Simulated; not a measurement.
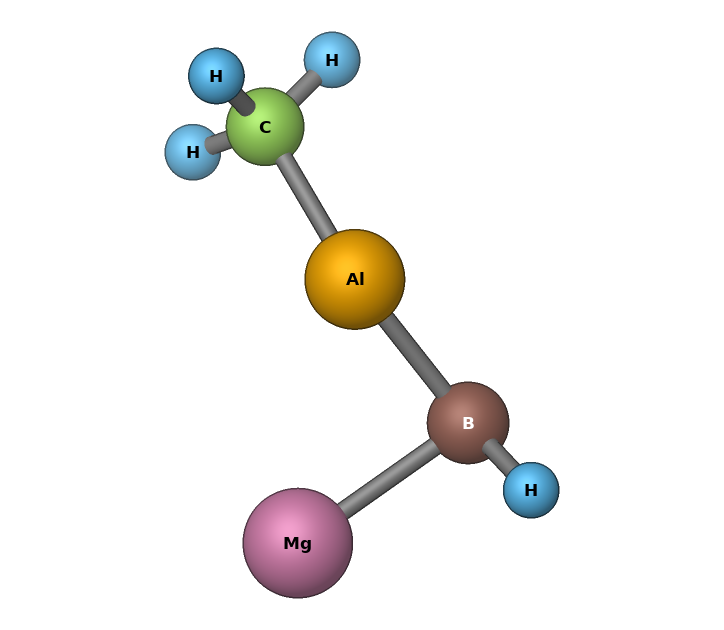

The geometry was computed by an optimisation with PBE-D4/def2-SVP. No frequency run is at hand to confirm it as a minimum.

Description:

It has 8 atoms: 1 carbon, 4 hydrogen, 1 aluminium, 1 boron and 1 magnesium (CH₄AlBMg). The point group is C1. Coordination: 1 C tetrahedral; 1 Al bent; 1 B trigonal pyramidal.

Cost: the calculation behind this (8 atoms in its input) took 81 s of wall time on 2 threads of Arm Neoverse N1. The host was shared, so the time is rough. The program was a development build.
